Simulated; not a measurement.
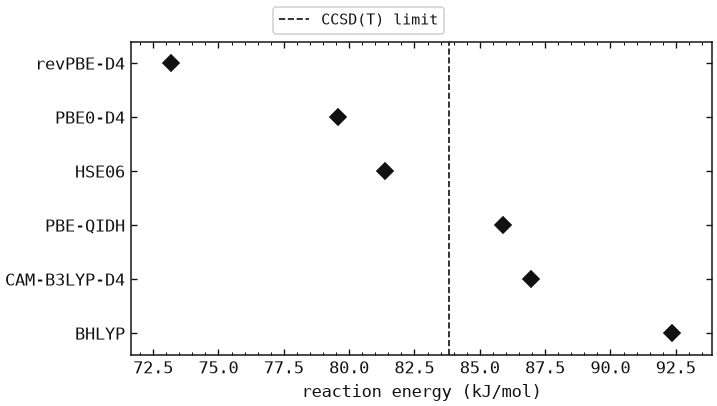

Electronic reaction energy of CH₅F₂NSi (N[SiH](F)CF) + CH₄O (CO) → C₂H₆F₂OSi (OC[SiH](F)CF) + NH₃ (N) (SMILES in brackets) at several levels (functionals in def2-TZVPP unless a basis is named), isolated molecules at PBE0-D4 triple-zeta geometries, minima by their frequencies, no zero-point or thermal terms. The line is frozen-core CCSD(T) at the basis limit (MP2 extrapolated from triple and quadruple zeta, plus CCSD(T) less MP2 in a smaller set). PBE-QIDH holds a correlation term that converges slowly with the basis, so part of the distance to the limit is basis error. No dispersion term is added to HSE06, PBE-QIDH and BHLYP.

> What do zero-point energy and temperature add?

Zero-point change −3.0 kJ/mol; at 298.15 K and 1 bar the CCSD(T) limit plus thermal terms gives an enthalpy of reaction of 82.8 and a free energy of 86.7 kJ/mol (harmonic PBE0-D4 modes, ideal gas).

> Which level comes closest to the line (CCSD(T) limit), and which misses most?

Closest PBE-QIDH (85.9 kJ/mol), against 83.8 kJ/mol; farthest revPBE-D4 (73.2 kJ/mol).

Note: one conformer of each flexible molecule.
